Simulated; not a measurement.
LiAg3Cl3: band-structure calculation

System: LiAg3Cl3 (7 atoms in the cell).
Method: DFT LDA, scalar-relativistic, plane waves, PAW, no spin polarisation.

The structure was made by a generator, so it may or may not be a known phase. Figures and captions count atoms from 1; the log counts them from 0 in places.

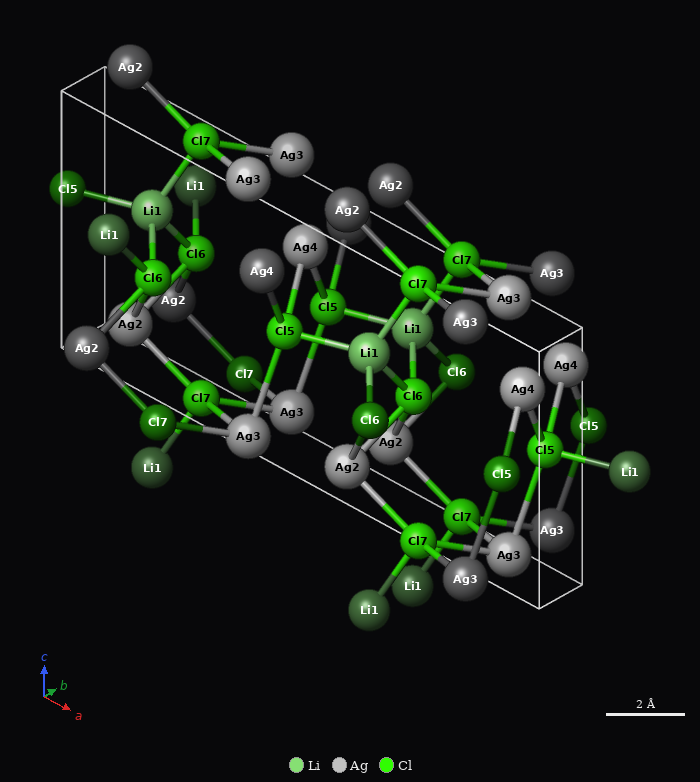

Figure 1. The structure as given in the input (ball-and-stick view of the cell 2 times as large as that of the calculation, set on its symmetry axes, seen slightly off an axis; neighbours outside the cell are drawn fainter; atoms are numbered from 1 in the order of the input). An atom can appear more than once, as a periodic image.

Summary:

| quantity | value |
| --- | --- |
| outcome | converged |
| space group (tolerance 0.01 Å) | Cm (8) |
| electrons treated | 81 |
| free energy | −25712.3383 eV |
| Fermi energy | 5.918 eV |
| gap on the k-point mesh | none (metallic) |
| pressure | −5.54 GPa |
| largest force (length of the vector) | 0.338 eV/Å |
| hardware | 4 threads of Intel Xeon @ 2.90GHz (Ice Lake), 128 GiB of memory available, shared host |
| wall time | 2.4 min (CPU time 9.2 min) |
| peak memory | 2.7 GiB |

Remarks:

The cell holds an odd number of electrons but the run has no spin polarisation, so a band is left half filled. The cell is under a tension of 5.5 GPa at this level, so it is not at its equilibrium volume.

Input:
```yaml
crystal:
  lattice:
    - [7.2062435, -1.7750162, 0.0]
    - [7.2062435, 1.7750162, 0.0]
    - [-2.8739163, 0.0, 6.1457852]
  atoms:
    - { symbol: Li, position: [0.355644, 0.355644, 0.366185] }
    - { symbol: Ag, position: [0.401662, 0.401662, 0.854557] }
    - { symbol: Ag, position: [0.608886, 0.608886, 0.946528] }
    - { symbol: Ag, position: [0.034583, 0.034583, 0.180665] }
    - { symbol: Cl, position: [0.532344, 0.532344, 0.460866] }
    - { symbol: Cl, position: [0.80836, 0.80836, 0.532608] }
    - { symbol: Cl, position: [0.252663, 0.252663, 0.99189] }
basis:
  ecutwfc: 420
kpoints:
  mp_grid: { grid: [12, 12, 6] }
  band_path:
    path:
      - [[0.0, 0.0, 0.0], [-0.26848475, 0.26848475, 0.0]]
      - [[0.26848475, 0.73151525, 0.0], [0.5, 0.5, 0.0], [0.0, 0.0, 0.0], [0.5, 0.5, -0.5], [0.2518512, 0.7481488, -0.5]]
      - [[-0.2518512, 0.2518512, -0.5], [0.0, 0.0, -0.5], [0.0, 0.0, 0.0]]
      - [[0.0, 0.5, -0.5], [0.0, 0.0, 0.0], [0.0, 0.5, 0.0]]
    npoints: 14
hamiltonian:
  xc: lda
scf:
  occupations: { method: gaussian, width: 0.1 }
  n_extra_bands: 17
output:
  forces: true
  stress: true
  eigenvalues: true
  populations: true
  dos: { projected: true, de: 0.02, nscf_kmesh: { grid: [15, 15, 8] } }
  bader: true
  write_density: true
  write_potential: true
  elf: true
  volumetric_format: npy
```

Run as:
```bash
dft run input.yaml --threads 4 --pin off --max-ram 8192MiB --backend cpu --events-out ev --progress --plain --runs-dir out
```

Log:
```
basis.fft_grid_basis auto: the FFT boxes are laid along the combinations [[1, -1, 0], [0, 1, 0], [0, 0, 1]] of the cell's own vectors, 3.550, 7.422 and 6.785 Å long. The dense box has 24×50×48 points. Along the cell's own vectors, as sized, it would have 50×50×48, 2.08 times as many. Of the 2 symmetry operations that the crystal satisfies within crystal.symmetry.tolerance (time reversal apart; of a slab, those that keep its plane) the dense box along the cell's own vectors carries 2, and the one as laid loses 1 of those. basis.fft_grid_basis: typed keeps the cell's own vectors: state it where this run's energies or levels are differenced outside the engine with another run's, or held beside a run that keeps those vectors. Those combinations have planes normal to reciprocal vector 3, as the cell's own vectors have. Each planar average written beside output.write_density, output.write_potential has a row for each plane of the box: 48. The volumetric files lie along those combinations, not along the cell's own vectors: a cube or XSF file states them, and fields.json those of NumPy files.
scf.n_extra_bands = 17 over 41 filled bands (N_el = 81.0): the run solves 58 bands
Engine: dft, x86_64-unknown-linux-gnu
Pseudopotentials: kind: paw
Pseudopotential: Li, paw, valence charge 3, recommended cutoff 420 eV (normal), Li.paw
Pseudopotential: Ag, paw, valence charge 19, recommended cutoff 420 eV (normal), Ag.paw
Pseudopotential: Cl, paw, valence charge 7, recommended cutoff 420 eV (normal), Cl.paw
Functional definition: SPW92
  exchange = slater_x
  correlation = pw_c
Crystal: 7 atoms, lattice volume = 157.224 Å³
Basis set: ecut = 420 eV, 3053 PW (Γ), FFT grids on a1−a2, a2, a3
Bands: 58, of which v1, the nominal top of the filled ones, is band 41 counted from 1 (40 counted from 0)
Symmetry: 2 space group operations
Space group: Cm (ITA 8), of the structure as read, at distance tolerance 5.4e-5 Å
k-points: 242 of 864 (time reversal used)
Non-local potential: Li, projectors of the file, l = 0: 3, l = 1: 2, l = 2: 1
Non-local potential: Ag, projectors of the file, l = 0: 3, l = 1: 2, l = 2: 2, l = 3: 1
Non-local potential: Cl, projectors of the file, l = 0: 2, l = 1: 2, l = 2: 2
PAW form: soft (Blöchl's): semilocal exchange-correlation on the pseudo side does not see the compensation charge
PAW frozen core: Ag, regenerated for the run's functional, and the local potential with it (the file was generated under x = pbe(κ = 0.804, μ = 0.2195149727645171), c = pbe(β = 0.06672455060314922))
PAW frozen core: Cl, regenerated for the run's functional, and the local potential with it (the file was generated under x = pbe(κ = 0.804, μ = 0.2195149727645171), c = pbe(β = 0.06672455060314922))
PAW one-centre angular grid: Li, 110 points (default); XC on 64 Gauss nodes
PAW one-centre angular grid: Ag, 590 points (default); XC on 64 Gauss nodes
PAW one-centre angular grid: Cl, 110 points (default); XC on 64 Gauss nodes
Initial density: superposition of atomic densities (neutral atoms: chi_scale 0, normalization atom), corrected by the library's trained network
Initial wavefunctions: pseudopotential atomic-orbital guess
Functional: x = slater, c = lda
SCF iter   1: F=—  HF=-25712.397570 eV  |F-HF|=—  |Δ(HF+E_count)|=         —  Δρ=1.08e-2  dr2=1.81e-1  ethr=1.77e-3  ⟨swp⟩=6.1  Hψ=54881  notcnv=0  defer=1297
preconditioner: auto → Kerker (q_TF=auto, 2.443 Å⁻¹)  [metal: Δε(μ)=0.022 eV  Ē_g=11.954 eV  σ=0.100 eV  W_gap=0.12  n_scr=38 (ndim 8)  ℏωp=22.0 eV  f_vac=0.114  D(μ)=0.62/eV (n_scr^D=0)]
SCF iter   2: F=—  HF=-25712.348912 eV  |F-HF|=—  |Δ(HF+E_count)|=   4.87e-2  Δρ=4.28e-3  dr2=3.16e-2  ethr=2.24e-4  ⟨swp⟩=2.6  Hψ=24495  notcnv=0  defer=1488
SCF iter   3: F=—  HF=-25712.340168 eV  |F-HF|=—  |Δ(HF+E_count)|=   8.74e-3  Δρ=1.74e-3  dr2=7.98e-3  ethr=3.91e-5  ⟨swp⟩=2.4  Hψ=14043  notcnv=0  defer=1488
SCF iter   4: F=—  HF=-25712.338592 eV  |F-HF|=—  |Δ(HF+E_count)|=   1.58e-3  Δρ=5.53e-4  dr2=1.60e-3  ethr=9.86e-6  ⟨swp⟩=2.0  Hψ=17301  notcnv=0  defer=1488
SCF iter   5: F=—  HF=-25712.338436 eV  |F-HF|=—  |Δ(HF+E_count)|=   1.56e-4  Δρ=3.17e-4  dr2=4.63e-4  ethr=1.97e-6  ⟨swp⟩=2.2  Hψ=20282  notcnv=0  defer=1488
SCF iter   6: F=—  HF=-25712.338369 eV  |F-HF|=—  |Δ(HF+E_count)|=   6.72e-5  Δρ=2.11e-4  dr2=1.46e-4  ethr=5.72e-7  ⟨swp⟩=2.1  Hψ=16380  notcnv=0  defer=1488
SCF iter   7: F=—  HF=-25712.338343 eV  |F-HF|=—  |Δ(HF+E_count)|=   2.58e-5  Δρ=7.38e-5  dr2=2.20e-5  ethr=1.80e-7  ⟨swp⟩=2.4  Hψ=17933  notcnv=0  defer=1488
SCF iter   8: F=—  HF=-25712.338349 eV  |F-HF|=—  |Δ(HF+E_count)|=   5.81e-6  Δρ=2.68e-5  dr2=2.72e-6  ethr=2.71e-8  ⟨swp⟩=2.8  Hψ=17719  notcnv=0  defer=1495
SCF iter   9: F=—  HF=-25712.338349 eV  |F-HF|=—  |Δ(HF+E_count)|=   2.83e-8  Δρ=1.06e-5  dr2=3.87e-7  ethr=3.36e-9  ⟨swp⟩=2.6  Hψ=20084  notcnv=0  defer=1495
SCF iter  10: F=-25712.338349 eV  HF=-25712.338349 eV  |F-HF|=6.49e-8  |Δ(HF+E_count)|=   9.36e-9  Δρ=6.24e-6  dr2=9.65e-8  ethr=1.23e-10  ⟨swp⟩=16.0  Hψ=96989  notcnv=0
SCF 1 converged in 10 iterations: F = -25712.338349 eV  dr2 = 9.65e-8
  greatest PAW one-centre occupation: 1.002 electrons in one spin orbital (limit 2), on the Ag atom at site 3 (counted from 0), in its partial waves of l = 0
```

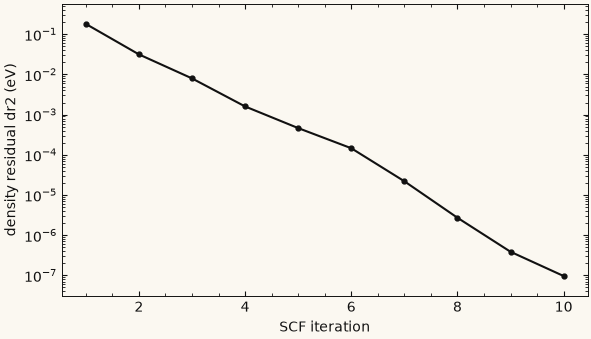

Figure 2. Convergence of the self-consistent field: density residual dr2 against the SCF iteration. The residual falls at every step.

```
NSCF: frozen V_eff on 130 k-points
NSCF: frozen V_eff on 488 k-points
SCF converged after 10 iterations
Free energy (F): -25712.338349 eV
Harris-Foulkes:  -25712.338349 eV  (|F-HF|=6.49e-8)
Internal energy: -25712.335305 eV  (E = F + TS)
E sigma→0 (E₀):  -25712.336827 eV
Entropy (-TS):   -0.003044 eV (-0.435 meV/atom)
Fermi energy:    5.918278 eV
--- Per-component energies (eV) ---
  E_band       = -1363.891554
  E_kinetic    = 2082.721151
  E_local      = -12387.259073  (includes V_loc(G=0)·N_el)
  E_nonlocal   = 323.409843
  E_hartree    = 5471.639370
  E_xc         = -872.623208
  E_vxc        = -1073.155122  (∫ρ·V_xc dr)
  E_paw        = -13209.771224  (= ΣΔE_a)
  E_vpaw       = -1252.872625  (= ΣTr[D̂ρ^β])
  E_aug_tail   = 0.001088  (compensation charges beyond the density's cutoff)
  E_ewald      = -7123.199148
  E_core_change = 2.745898  (= ΣΔE_core)
  E_smearing   = -0.003044  (= −TS)
  E_closure    = -0.000000  (closes the sum)
  Σ components = -25712.338349   (vs F -25712.338349, Δ=0.00e0)
--- Forces (eV/Å), atoms counted from 1 ---
  atom   1  Li    -0.00682260    -0.00000000     0.01831867
  atom   2  Ag     0.09456957    -0.00000000     0.07437835
  atom   3  Ag    -0.09146967    -0.00000000     0.11163916
  atom   4  Ag    -0.09014218     0.00000000    -0.16332225
  atom   5  Cl     0.12445735     0.00000000    -0.27795745
  atom   6  Cl     0.12462863    -0.00000000     0.31394652
  atom   7  Cl    -0.15540473     0.00000000    -0.07698027
  max |Σ_I F_I| component: 1.84e-4 eV/Å
--- Stress (GPa, compression-positive) ---
       -5.381676      -0.000000       0.287191
       -0.000000      -5.766222       0.000000
        0.287191       0.000000      -5.462059
  P = ⅓ Tr σ = -5.5367 GPa (-55.367 kbar)
--- Band table (eV; the first three rows and the last of 242) ---
  k-point 0: bands = ["-84.8142", "-84.5958", "-84.5475", "-48.3992", "-48.3829", "-48.3380", "-48.1919", "-48.1628", "-48.1496", "-48.1209", "-48.1200", "-48.0666", "-37.8084", "-8.9218", "-8.7006", "-8.5726", "0.9565", "1.0780", "1.3590", "1.5804", "1.7621", "2.0422", "2.0955", "2.2259", "2.4124", "2.4149", "2.8076", "2.8262", "2.9488", "2.9795", "3.0020", "3.1246", "3.3006", "3.3519", "3.4972", "3.9927", "4.2417", "4.4726", "4.7496", "4.7905", "5.1345", "9.3294", "10.3307", "10.4114", "10.6510", "11.1825", "13.7993", "14.3982", "14.4907", "14.7654", "15.0844", "15.3643", "15.4634", "15.8282", "16.6284", "17.3438", "17.5437", "17.9012"]
  k-point 1: bands = ["-84.8142", "-84.5958", "-84.5475", "-48.3992", "-48.3829", "-48.3380", "-48.1919", "-48.1628", "-48.1496", "-48.1209", "-48.1200", "-48.0666", "-37.8084", "-8.9063", "-8.7110", "-8.5787", "0.9161", "1.0857", "1.3958", "1.5854", "1.6993", "2.0459", "2.0901", "2.2800", "2.3851", "2.4156", "2.7611", "2.8215", "2.9459", "2.9872", "3.0503", "3.1170", "3.3315", "3.3536", "3.5476", "3.9985", "4.2778", "4.4787", "4.7023", "4.8206", "5.1164", "9.1497", "9.8504", "10.4032", "10.9914", "11.6762", "13.8183", "14.3533", "14.4314", "14.4861", "14.9052", "15.4715", "15.4840", "15.7747", "16.7284", "17.4608", "17.6811", "17.9462"]
  k-point 2: bands = ["-84.8142", "-84.5958", "-84.5475", "-48.3992", "-48.3829", "-48.3380", "-48.1919", "-48.1628", "-48.1496", "-48.1209", "-48.1200", "-48.0666", "-37.8084", "-8.8664", "-8.7412", "-8.5906", "0.8285", "1.1047", "1.4400", "1.5952", "1.6931", "2.0175", "2.0815", "2.1866", "2.4215", "2.5403", "2.7401", "2.8083", "2.9595", "3.0008", "3.0797", "3.1315", "3.2972", "3.4147", "3.4581", "4.0326", "4.2200", "4.4941", "4.8762", "4.8989", "5.0792", "8.6303", "9.3268", "10.8172", "11.5017", "12.1727", "13.6267", "13.9390", "14.3127", "14.3165", "14.8707", "15.3344", "15.5662", "15.7528", "17.1847", "17.4803", "17.5672", "18.0922"]
  k-point 241: bands = ["-84.8142", "-84.5958", "-84.5475", "-48.3992", "-48.3829", "-48.3380", "-48.1919", "-48.1628", "-48.1496", "-48.1210", "-48.1200", "-48.0666", "-37.8084", "-8.8546", "-8.7025", "-8.6411", "0.6143", "1.1301", "1.4878", "1.5858", "1.6937", "2.0659", "2.1305", "2.3585", "2.4004", "2.4342", "2.5710", "2.7520", "2.8556", "3.0935", "3.1772", "3.2920", "3.3726", "3.4524", "3.5797", "3.8733", "4.2715", "4.5350", "4.7313", "5.0959", "5.2597", "7.6889", "8.9774", "11.1982", "12.0263", "12.9589", "13.5519", "14.0198", "14.2052", "14.6126", "14.8478", "15.1801", "15.4171", "15.4651", "15.9122", "16.9839", "17.9241", "18.0096"]
--- Löwdin populations: 7 sites ---
  site symbol       q [e]
     0     Li      2.3457
     1     Ag     18.5391
     2     Ag     18.5611
     3     Ag     18.5867
     4     Cl      7.4974
     5     Cl      7.5524
     6     Cl      7.5098
  spilling = 0.005034 (of n_electrons = 81.000000)
--- Bader charges: 7 sites ---
  site symbol  charge [e]  shift [e]
     0     Li      0.8729     0.0007
     1     Ag      0.3446     0.0005
     2     Ag      0.3389     0.0006
     3     Ag      0.2969     0.0009
     4     Cl     -0.5796     0.0007
     5     Cl     -0.6810     0.0000
     6     Cl     -0.5927     0.0006
  estimated error of the sums over rays = 2.9e-4 e
```

File populations.tsv:
```
# site	symbol	l	j	q
# orbitals = lowdin
# n_electrons = 81.000000
# spilling = 0.005034
0	Li	0_1S	-	1.990305
0	Li	0_2S	-	0.355366
1	Ag	0_4S	-	1.994422
1	Ag	0_5S	-	0.664353
1	Ag	1_4P	-	5.997307
1	Ag	2_4D	-	9.882994
2	Ag	0_4S	-	1.995789
2	Ag	0_5S	-	0.684243
2	Ag	1_4P	-	5.997735
2	Ag	2_4D	-	9.883353
3	Ag	0_4S	-	1.994990
3	Ag	0_5S	-	0.744721
3	Ag	1_4P	-	5.997370
3	Ag	2_4D	-	9.849576
4	Cl	0_3S	-	1.927534
4	Cl	1_3P	-	5.569916
5	Cl	0_3S	-	1.907692
5	Cl	1_3P	-	5.644754
6	Cl	0_3S	-	1.918516
6	Cl	1_3P	-	5.591305
```

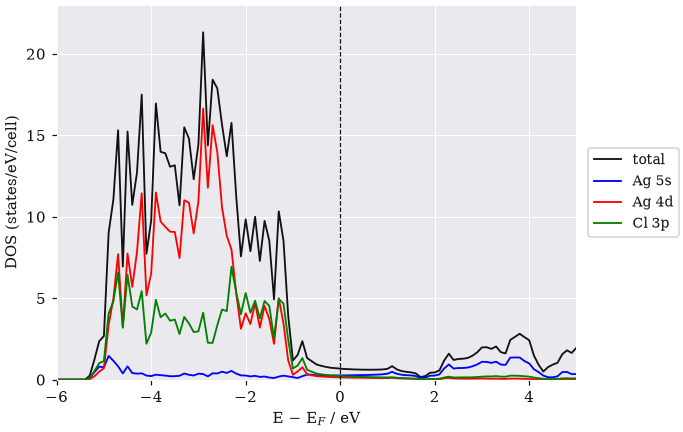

Figure 3. Density of states (projected on Löwdin-orthogonalised atomic shells), with energies from the Fermi level. There are states at the Fermi level: a metal at this level of theory.

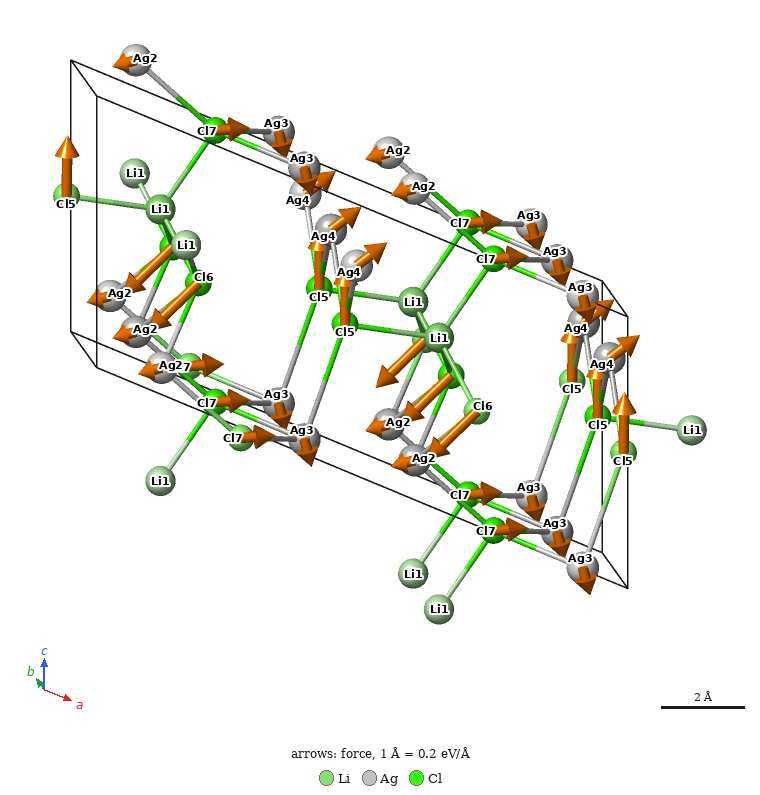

Figure 4. Forces on the atoms as orange arrows (ball-and-stick view of the cell 2 times as large as that of the calculation, set on its symmetry axes, seen slightly off an axis; neighbours outside the cell are drawn fainter; atoms are numbered from 1 in the order of the input); the smallest are left out. The largest act on Cl6 (0.34 eV/Å); Cl5 (0.30 eV/Å); Ag4 (0.19 eV/Å); Cl7 (0.17 eV/Å), among others. The geometry is not a stationary point of this energy.

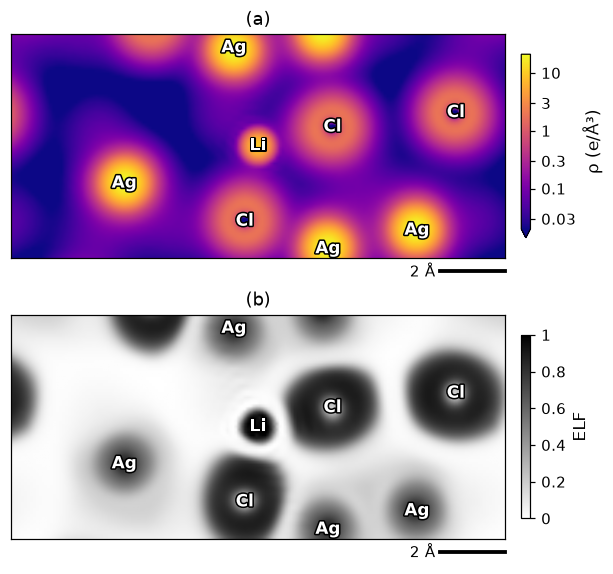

Figure 5. (a) valence charge density (pseudo); (b) ELF on the (010) plane of the conventional cell. Li–Cl (2.35 Å): ρ at the midpoint is about 0.34 e/Å³; the ELF is about 0.85 at the midpoint. Ag–Cl (2.68 Å): ρ at the midpoint is about 0.28 e/Å³; the ELF peaks at about 0.85 in the valence shell of Cl, 0.7 Å from its nucleus, and drops to about 0.10 between the two atoms; a polar contact without a shared pair, in a metal. Away from the nuclei the density in this plane falls to 0.006 e/Å³ at its lowest. The strong features right at Li and Ag lie inside the PAW spheres (semicore, d or f shells) and say nothing about bonding. Core electrons are frozen (PAW), so the fields are smoothed inside the atomic spheres.
